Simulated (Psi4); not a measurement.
**Excited-state calculation of B$_{2}$ (part 3 of 3)**

Continued. System: B$_{2}$, multiplicity 3. Method: EOM-CC3/6-31G**, UHF (Psi4 1.11). The geometry comes from this level: GFN2-xTB.

Geometry of the input (Å):
```
B  0.0000  0.0000  0.0000
B  0.0000  0.0000  1.4051
```

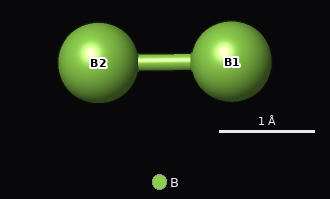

*The input geometry (ball-and-stick view, seen on its broad side; atoms are numbered from 1 in the order of the input).*

**Standard output, continued**
```
MP2 OPPOSITE-SPIN CORRELATION ENERGY               -0.0842143397
MP2 SAME-SPIN CORRELATION ENERGY                   -0.0336636184
MP2 SINGLES ENERGY                                 -0.0000000000
MP2 TOTAL ENERGY                                  -49.1428740915
NUCLEAR REPULSION ENERGY                            9.4151604609
ONE-ELECTRON ENERGY                               -83.4346303959
PCM POLARIZATION ENERGY                             0.0000000000
PE ENERGY                                           0.0000000000
SCF ITERATION ENERGY                              -49.0249961334
SCF ITERATIONS                                     10.0000000000
SCF TOTAL ENERGY                                  -49.0249961334
TWO-ELECTRON ENERGY                                24.9944738017
```

**Results in brief**

| quantity | value |
| --- | --- |
| outcome | converged |
| total energy | −49.176637 hartree |
| SCF energy | −49.024996 hartree |
| MP2 energy | −49.142874 hartree |
| basis functions | 30 |
| T1 diagnostic | 0.054 |
| ⟨S²⟩ | 2.098 |
| wall time | 31 s |
| peak memory | 0.19 GiB |

Also noted for this run: large T1.

Hardware: one thread of Intel Xeon Platinum 8259CL (Skylake/Cascade Lake). The host was shared with other jobs.
